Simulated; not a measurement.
**C₂H₈BFSSi: density, localisation and related maps**

Input

```
crystal:
  periodic: [false, false, false]
  atoms:
    - { symbol: F, position_ang: [-1.0611, -0.8658, 1.8929] }
    - { symbol: B, position_ang: [-0.2535, -0.1196, 0.956] }
    - { symbol: C, position_ang: [0.9617, -0.8719, 0.3007] }
    - { symbol: Si, position_ang: [0.8523, -1.0189, -1.5402] }
    - { symbol: C, position_ang: [-0.5077, 1.4207, 0.6488] }
    - { symbol: S, position_ang: [-2.1115, 1.6568, -0.1661] }
    - { symbol: H, position_ang: [1.0976, -1.8889, 0.7539] }
    - { symbol: H, position_ang: [1.9652, -0.2968, 0.5291] }
    - { symbol: H, position_ang: [-0.4557, -1.752, -1.7833] }
    - { symbol: H, position_ang: [0.7041, 0.3093, -2.1192] }
    - { symbol: H, position_ang: [1.9152, -1.7552, -2.0797] }
    - { symbol: H, position_ang: [-1.01854, 0.68594, 0.58897] }
    - { symbol: H, position_ang: [0.2424, 1.8572, -0.0031] }
    - { symbol: H, position_ang: [-2.8741, 1.2979, 0.9993] }
basis:
  gaussian: { orbitals: def2-SVP }
hamiltonian:
  xc: hf
relax:
  f_tol: 0.02
  max_steps: 50
output:
  orbitals: {}
```

Command:

```sh
dft run input.yaml --threads 2 --pin off --max-ram 3072MiB --backend cpu --events-out ev --progress --plain --runs-dir out
```

The fields are those of the run's last geometry, not of the input's.

All numbers below come from an electronic-structure code, RHF/def2-SVP.

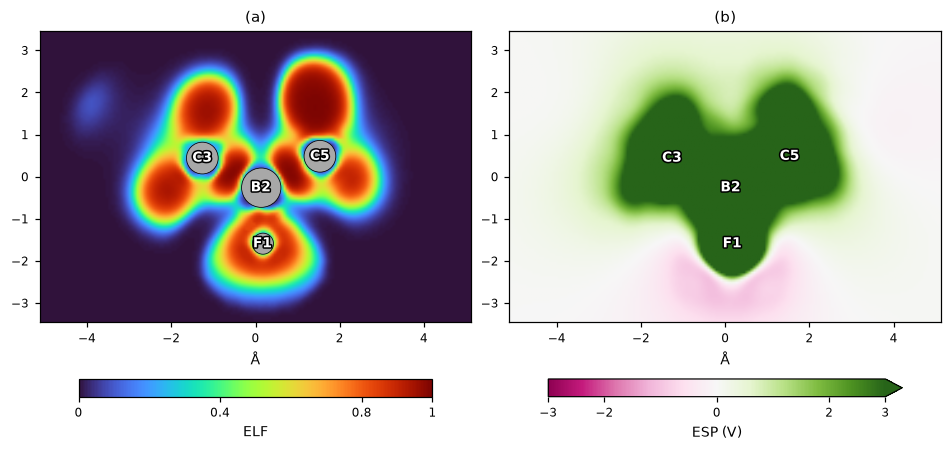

Figure 1. (a) electron localisation function; (b) electrostatic potential on the plane of atoms F1, B2 and C5. Grey discs cover the atomic cores in the ELF map.

Question: What do the fields say about this system?

Answer:
- The plane passes through F, B and C nuclei.
- B–F (1.33 Å): the ELF peaks at about 0.85 between the atoms, as expected for a shared but strongly polarised pair.
- C–B (1.57 Å): the ELF peaks at about 1 between the atoms; a shared electron pair.
- The ELF also peaks beside F1, away from the bonds: lone-pair regions.
- In this plane, outside the dense part of the molecule, the potential is most negative (−1.1 V) near F1.

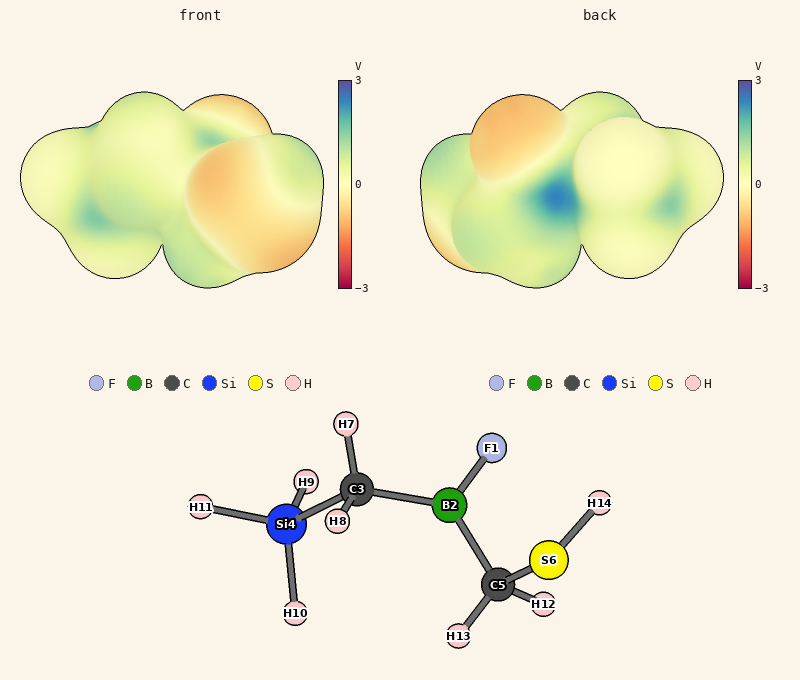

Figure 2. The electrostatic potential painted on the density surface at 0.002 e/bohr³, seen from the front and from behind; red is negative and blue positive. The bare structure is drawn below in the same view.

Question: Describe the electrostatic potential map.

Answer: The most negative region (about −1.0 V, or −23 kcal/mol for a unit charge) lies over F1 and S6, the most positive (about +2.3 V, or +53 kcal/mol for a unit charge) over B2 and Si4.

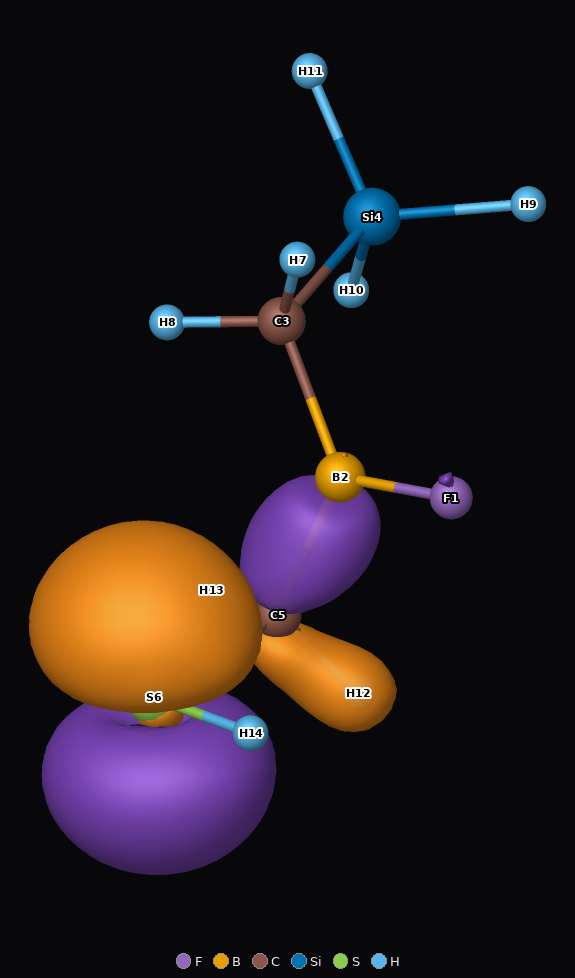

Figure 3. The HOMO at ±0.15 Å⁻³ᐟ² (orange and purple are the two phases), seen at an oblique angle.

Question: Describe this orbital and give its energy.

Answer: By Hirshfeld shares it lies mainly on S6 (about 80 %) and C5 (about 10 %); largely a lone pair of S6. Its energy is −9.78 eV.

Run time: the run behind this (14 atoms in its input) took 96 s of wall time on 2 threads of Intel Xeon Platinum 8259CL (Skylake/Cascade Lake), with a peak memory of 0.34 GiB. The host was shared, and the program was a development build.
